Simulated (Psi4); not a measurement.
CH₈BNSi (charge −1): single-point calculation

- system: CH₈BNSi, charge −1, multiplicity 2
- method: PBE0/def2-SVPD, UKS (Psi4 1.11)

The geometry was optimised with PBE0/def2-SVPD.

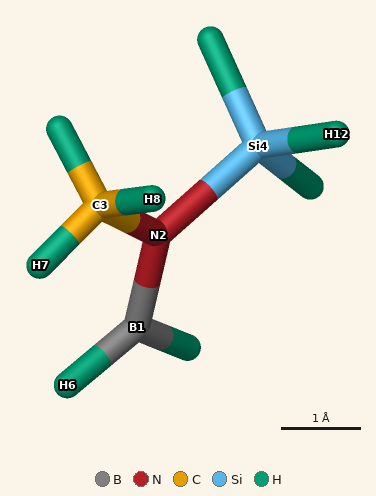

*The structure as given in the input (stick view, seen at a tilt; atoms are numbered from 1 in the order of the input).*

Bond lengths as drawn: B–H 1.21 Å, B–N 1.40 Å, C–H 1.10 Å, C–N 1.46 Å, H–Si 1.49 Å and N–Si 1.77 Å.

Input file (calc.py)
```python
import psi4

psi4.set_memory(1600000000)
psi4.set_num_threads(1)
psi4.set_output_file('psi4.out', False)

molecule = psi4.geometry("""
-1 2
B
N 1 1.398849
C 2 1.457646 1 122.12657
Si 2 1.772719 1 122.06515 3 -179.9936
H 1 1.207032 2 119.48481 3 -179.98503
H 1 1.209033 5 121.20552 2 -179.96416
H 3 1.096857 2 109.98652 1 0.01422
H 3 1.102039 7 108.34571 2 -121.78911
H 3 1.102041 7 108.34526 8 -116.42258
H 4 1.494883 2 109.14011 1 121.23627
H 4 1.485055 10 110.77703 2 120.33597
H 4 1.494882 11 110.77839 10 -119.47119
symmetry c1
""")

psi4.set_options({
    'basis': 'def2-SVPD',
    'reference': 'uks',
})

e_tot = psi4.energy("pbe0", molecule=molecule)
print(f'pbe0 energy: {e_tot:.10f} Eh')
for k, v in sorted(psi4.core.scalar_variables().items()):
    print(f'{k:45s} {v:18.10f}')
```

Launch command:
```bash
python calc.py
```

The program's output
```
Psi4 1.11 release

   => Loading Basis Set <=

    Name: DEF2-SVPD
    Role: ORBITAL
    Keyword: BASIS

         ---------------------------------------------------------
                                   SCF
                              UKS Reference
                        1 Threads,   1525 MiB Core
         ---------------------------------------------------------

  ==> Geometry <==

    Molecular point group: c1
    Full point group: C1

    Geometry (in Angstrom), charge = -1, multiplicity = 2:

       Center              X                  Y                   Z               Mass
    ------------   -----------------  -----------------  -----------------  -----------------
         B            0.000064317258    -0.386583228013    -1.711959911476    11.009305360000
         N            0.000064317258    -0.386583228013    -0.313110911476    14.003074004430
         C            0.000064317258    -1.621027771294     0.462052639577    12.000000000000
         SI          -0.000103489232     1.115698591428     0.627995862371    27.976926534650
         H            0.000338840959     0.664121452556    -2.306052368836     1.007825032230
         H            0.000435722927    -1.440843915370    -2.303817208669     1.007825032230
         H            0.000320146370    -2.486694068755    -0.211532599602     1.007825032230
         H            0.889052530689    -1.685552035014     1.110147179975     1.007825032230
         H           -0.889190811141    -1.685786591740     1.109760889849     1.007825032230
         H           -1.207627239656     1.142141375977     1.508826354007     1.007825032230
         H            0.000464874170     2.275043265207    -0.300070922601     1.007825032230
         H            1.206716714704     1.141696382474     1.509801568950     1.007825032230

  Running in c1 symmetry.

  Rotational constants: A =      0.28899  B =      0.15563  C =      0.10697 [cm^-1]
  Rotational constants: A =   8663.69121  B =   4665.63954  C =   3206.90745 [MHz]
  Nuclear repulsion =  160.219409284186924

  Charge       = -1
  Multiplicity = 2
  Electrons    = 41
  Nalpha       = 21
  Nbeta        = 20

  ==> Algorithm <==

  SCF Algorithm Type is DF.
  DIIS enabled.
  MOM disabled.
  Fractional occupation disabled.
  Guess Type is SAD.
  Energy threshold   = 1.00e-06
  Density threshold  = 1.00e-06
  Integral threshold = 1.00e-12

  ==> Primary Basis <==

  Basis Set: DEF2-SVPD
    Blend: DEF2-SVPD
    Number of shells: 66
    Number of basis functions: 148
    Number of Cartesian functions: 156
    Spherical Harmonics?: true
    Max angular momentum: 2

  ==> DFT Potential <==

   => LibXC <=

    Version 7.1.2

   => Composite Functional: PBE0 <=

    PBE0 Hyb-GGA Exchange-Correlation Functional

    Deriv               =              1
    GGA                 =           TRUE
    Meta                =          FALSE

    Exchange Hybrid     =           TRUE
    MP2 Hybrid          =          FALSE

   => Exchange Functionals <=

    0.7500   Perdew, Burke & Ernzerhof

   => Exact (HF) Exchange <=

    0.2500               HF

   => Correlation Functionals <=

    1.0000   Perdew, Burke & Ernzerhof

   => LibXC Density Thresholds  <==

    XC_HYB_GGA_XC_PBEH:  1.00E-15

   => Molecular Quadrature <=

    Radial Scheme          =       TREUTLER
    Pruning Scheme         =           NONE
    Nuclear Scheme         =       TREUTLER

    Blocking Scheme        =         OCTREE
    BS radius alpha        =              1
    Pruning alpha          =              1
    Radial Points          =             75
    Spherical Points       =            302
    Total Points           =         258266
    Total Blocks           =           1975
    Max Points             =            256
    Max Functions          =            148
    Weights Tolerance      =       1.00E-15

   => Loading Basis Set <=

    Name: (DEF2-SVPD AUX)
    Role: JKFIT
    Keyword: DF_BASIS_SCF

  ==> Integral Setup <==

  DFHelper Memory: AOs need 0.087 GiB; user supplied 0.147 GiB.
  SCF_SUBTYPE=INCORE selected. In-core MEM_DF algorithm will be used.
  Using in-core AOs.

  ==> MemDFJK: Density-Fitted J/K Matrices <==

    J tasked:                   Yes
    K tasked:                   Yes
    wK tasked:                   No
    Memory [MiB]:               150
    Algorithm:                 Core
    Schwarz Cutoff:           1E-12
    Mask sparsity (%):       0.4748
    Fitting Condition:        1E-10

   => Auxiliary Basis Set <=

  Basis Set: (DEF2-SVPD AUX)
    Blend: DEF2-UNIVERSAL-JKFIT
    Number of shells: 161
    Number of basis functions: 499
    Number of Cartesian functions: 586
    Spherical Harmonics?: true
    Max angular momentum: 4

  Cached 100.0% of DFT collocation blocks in 0.971 [GiB].

  Minimum eigenvalue in the overlap matrix is 8.5304694670E-05.
  Reciprocal condition number of the overlap matrix is 8.1332570037E-06.
    Using symmetric orthogonalization.

  ==> Pre-Iterations <==

  SCF Guess: Superposition of Atomic Densities via on-the-fly atomic UHF (no occupation information).

   -------------------------
    Irrep   Nso     Nmo
   -------------------------
     A        148     148
   -------------------------
    Total     148     148
   -------------------------

  ==> Iterations <==

                           Total Energy        Delta E     RMS |[F,P]|

   @DF-UKS iter SAD:  -410.93412494434074   -4.10934e+02   0.00000e+00
   @DF-UKS iter   1:  -411.07607226762696   -1.41947e-01   5.76952e-03 ADIIS/DIIS
   @DF-UKS iter   2:  -408.70982097982449    2.36625e+00   1.33224e-02 ADIIS/DIIS
   @DF-UKS iter   3:  -411.50782933116039   -2.79801e+00   1.37249e-03 ADIIS/DIIS
   @DF-UKS iter   4:  -411.52467009992381   -1.68408e-02   8.56278e-04 ADIIS/DIIS
   @DF-UKS iter   5:  -411.53184543071086   -7.17533e-03   1.55563e-04 ADIIS/DIIS
   @DF-UKS iter   6:  -411.53216618356447   -3.20753e-04   3.86763e-05 DIIS
   @DF-UKS iter   7:  -411.53218861109042   -2.24275e-05   1.35417e-05 DIIS
   @DF-UKS iter   8:  -411.53219168582035   -3.07473e-06   3.92735e-06 DIIS
   @DF-UKS iter   9:  -411.53219206808240   -3.82262e-07   1.60760e-06 DIIS
   @DF-UKS iter  10:  -411.53219224552578   -1.77443e-07   5.56072e-07 DIIS
  Energy and wave function converged.

  ==> Post-Iterations <==

   Electrons on quadrature grid:
      Nalpha   =   21.0000147483 ; deviation = 1.475e-05
      Nbeta    =   20.0000152474 ; deviation = 1.525e-05
      Ntotal   =   41.0000299957 ; deviation = 3.000e-05

   @Spin Contamination Metric:   3.840516954E-03
   @S^2 Expected:                7.500000000E-01
   @S^2 Observed:                7.538405170E-01
   @S   Expected:                5.000000000E-01
   @S   Observed:                5.000000000E-01

    Orbital Energies [Eh]
    ---------------------

    Alpha Occupied:

       1A    -66.101621     2A    -14.184446     3A    -10.100060
       4A     -6.520560     5A     -5.186214     6A     -3.523971
       7A     -3.523670     8A     -3.523464     9A     -0.707735
      10A     -0.510910    11A     -0.398769    12A     -0.324441
      13A     -0.286573    14A     -0.278589    15A     -0.217007
      16A     -0.210627    17A     -0.202518    18A     -0.165336
      19A     -0.101121    20A     -0.097145    21A      0.125099

    Alpha Virtual:

      22A      0.148424    23A      0.155817    24A      0.180548
      25A      0.188181    26A      0.202169    27A      0.202479
      28A      0.240702    29A      0.241106    30A      0.252072
      31A      0.255185    32A      0.264990    33A      0.285943
      34A      0.286408    35A      0.299102    36A      0.310146
      37A      0.318962    38A      0.327370    39A      0.337415
      40A      0.369460    41A      0.369859    42A      0.375756
      43A      0.386320    44A      0.405569    45A      0.412163
      46A      0.423015    47A      0.426557    48A      0.445521
      49A      0.452244    50A      0.455472    51A      0.464229
      52A      0.473954    53A      0.477953    54A      0.488202
      55A      0.489662    56A      0.495715    57A      0.505796
      58A      0.517059    59A      0.535886    60A      0.538501
      61A      0.545201    62A      0.559353    63A      0.572157
      64A      0.578062    65A      0.580556    66A      0.599695
      67A      0.609001    68A      0.618415    69A      0.624645
      70A      0.636796    71A      0.642146    72A      0.652556
      73A      0.685265    74A      0.698644    75A      0.703283
      76A      0.715035    77A      0.748999    78A      0.761914
      79A      0.768300    80A      0.772261    81A      0.803222
      82A      0.809865    83A      0.855975    84A      0.865099
      85A      0.871535    86A      0.887066    87A      0.929908
      88A      0.957213    89A      0.994148    90A      1.027113
      91A      1.055445    92A      1.087904    93A      1.100778
      94A      1.109406    95A      1.132479    96A      1.188712
      97A      1.218827    98A      1.219819    99A      1.225407
     100A      1.246078   101A      1.264807   102A      1.313240
     103A      1.345312   104A      1.429791   105A      1.464333
     106A      1.560419   107A      1.564690   108A      1.600733
     109A      1.635133   110A      1.700315   111A      1.732596
     112A      1.742496   113A      1.773157   114A      1.780563
     115A      1.842505   116A      1.900400   117A      1.918728
     118A      1.937400   119A      1.969941   120A      1.989690
     121A      2.047100   122A      2.077345   123A      2.097511
     124A      2.100602   125A      2.124495   126A      2.134080
     127A      2.184804   128A      2.209829   129A      2.220714
     130A      2.302029   131A      2.322447   132A      2.378124
     133A      2.424618   134A      2.446103   135A      2.495178
     136A      2.522161   137A      2.578996   138A      2.687444
     139A      2.721082   140A      2.845274   141A      2.870781
     142A      2.955776   143A      2.957450   144A      3.101425
     145A      3.168852   146A      3.231234   147A      3.322128
     148A      3.385958

    Beta Occupied:

       1A    -66.101610     2A    -14.182121     3A    -10.100205
       4A     -6.514257     5A     -5.186199     6A     -3.523977
       7A     -3.523535     8A     -3.523499     9A     -0.702705
      10A     -0.509185    11A     -0.397046    12A     -0.318239
      13A     -0.283185    14A     -0.276905    15A     -0.209774
      16A     -0.209453    17A     -0.200763    18A     -0.157903
      19A     -0.092894    20A     -0.081779

    Beta Virtual:

      21A      0.149757    22A      0.157428    23A      0.183348
      24A      0.193604    25A      0.204023    26A      0.206989
      27A      0.229754    28A      0.243086    29A      0.245379
      30A      0.255976    31A      0.259334    32A      0.270392
      33A      0.290202    34A      0.296811    35A      0.300946
      36A      0.320027    37A      0.323764    38A      0.331998
      39A      0.339860    40A      0.375863    41A      0.387138
      42A      0.387975    43A      0.400340    44A      0.409466
      45A      0.414117    46A      0.428701    47A      0.428718
      48A      0.448126    49A      0.455473    50A      0.461538
      51A      0.470237    52A      0.481148    53A      0.486131
      54A      0.492354    55A      0.494336    56A      0.503752
      57A      0.512225    58A      0.519176    59A      0.544522
      60A      0.546314    61A      0.555703    62A      0.567135
      63A      0.575981    64A      0.581999    65A      0.586383
      66A      0.612653    67A      0.615273    68A      0.625667
      69A      0.630050    70A      0.643257    71A      0.647499
      72A      0.660083    73A      0.692240    74A      0.701006
      75A      0.717497    76A      0.723119    77A      0.751469
      78A      0.769244    79A      0.771928    80A      0.773971
      81A      0.807788    82A      0.811257    83A      0.860667
      84A      0.873456    85A      0.888307    86A      0.890008
      87A      0.932218    88A      0.959645    89A      0.997045
      90A      1.030857    91A      1.062488    92A      1.090807
      93A      1.104059    94A      1.111573    95A      1.139287
      96A      1.195847    97A      1.220350    98A      1.226712
      99A      1.231193   100A      1.247354   101A      1.266833
     102A      1.316838   103A      1.347358   104A      1.432542
     105A      1.481712   106A      1.566857   107A      1.574402
     108A      1.624031   109A      1.638523   110A      1.714320
     111A      1.734723   112A      1.746580   113A      1.773687
     114A      1.781641   115A      1.843219   116A      1.903267
     117A      1.920118   118A      1.942533   119A      1.971998
     120A      1.994959   121A      2.048681   122A      2.079567
     123A      2.099618   124A      2.107247   125A      2.125230
     126A      2.145075   127A      2.192383   128A      2.212064
     129A      2.221815   130A      2.303286   131A      2.335242
     132A      2.379124   133A      2.425385   134A      2.447152
     135A      2.496353   136A      2.522845   137A      2.581765
     138A      2.688503   139A      2.731909   140A      2.847995
     141A      2.872131   142A      2.957909   143A      2.964337
     144A      3.107640   145A      3.170649   146A      3.231905
     147A      3.323064   148A      3.388622

    Final Occupation by Irrep:
              A
    DOCC [    20 ]
    SOCC [     1 ]
    NA   [    21 ]
    NB   [    20 ]

  @DF-UKS Final Energy:  -411.53219224552578

   => Energetics <=

    Nuclear Repulsion Energy =            160.2194092841869235
    One-Electron Energy =                -889.7240219443210663
    Two-Electron Energy =                 348.4146861843533429
    DFT Exchange-Correlation Energy =     -30.4422657697449246
    Empirical Dispersion Energy =           0.0000000000000000
    VV10 Nonlocal Energy =                  0.0000000000000000
    Total Energy =                       -411.5321922455257777

  UHF NO Occupations:
  HONO-2 :   19  A 1.9995408
  HONO-1 :   20  A 1.9987719
  HONO-0 :   21  A 1.0000000
  LUNO+0 :   22  A 0.0012281
  LUNO+1 :   23  A 0.0004592
  LUNO+2 :   24  A 0.0001596
  LUNO+3 :   25  A 0.0000448

Computation Completed

Properties will be evaluated at   0.000000,   0.000000,   0.000000 [a0]

Properties computed using the SCF density matrix

 Multipole Moments:

 ------------------------------------------------------------------------------------
     Multipole            Electronic (a.u.)      Nuclear  (a.u.)        Total (a.u.)
 ------------------------------------------------------------------------------------

 L = 1.  Multiply by 2.5417464519 to convert [e a0] to [Debye]
 Dipole X            :          0.0112158            0.0004151            0.0116308
 Dipole Y            :          1.9823086           -1.5519550            0.4303536
 Dipole Z            :          1.0512538            1.7569632            2.8082169
 Magnitude           :                                                    2.8410248

 ------------------------------------------------------------------------------------

	total time  =         35 seconds =       0.58 minutes
```

Standard output
```
pbe0 energy: -411.5321922455 Eh
CURRENT ENERGY                                   -411.5321922455
CURRENT REFERENCE ENERGY                         -411.5321922455
DD SOLVATION ENERGY                                 0.0000000000
DFT FUNCTIONAL TOTAL ENERGY                      -411.5321922455
DFT TOTAL ENERGY                                 -411.5321922455
DFT VV10 ENERGY                                     0.0000000000
DFT XC ENERGY                                     -30.4422657697
GRID ELECTRONS ALPHA                               21.0000147483
GRID ELECTRONS BETA                                20.0000152474
GRID ELECTRONS TOTAL                               41.0000299957
NUCLEAR REPULSION ENERGY                          160.2194092842
ONE-ELECTRON ENERGY                              -889.7240219443
PCM POLARIZATION ENERGY                             0.0000000000
PE ENERGY                                           0.0000000000
SCF ITERATION ENERGY                             -411.5321922455
SCF ITERATIONS                                     10.0000000000
SCF TOTAL ENERGY                                 -411.5321922455
TWO-ELECTRON ENERGY                               348.4146861844
XC GRID RADIAL POINTS                              75.0000000000
XC GRID SPHERICAL POINTS                          302.0000000000
XC GRID TOTAL POINTS                           258266.0000000000
```

Summary

```tsv
quantity	value
outcome	converged
total energy	−411.532192 hartree
basis functions	148
⟨S²⟩	0.754
hardware	1 thread of Intel Xeon @ 2.50GHz (Skylake/Cascade Lake), 176 GiB of memory available, shared host
wall time	37 s
peak memory	1.3 GiB
```

Notes

Further notes kept with the run: unbound anion.
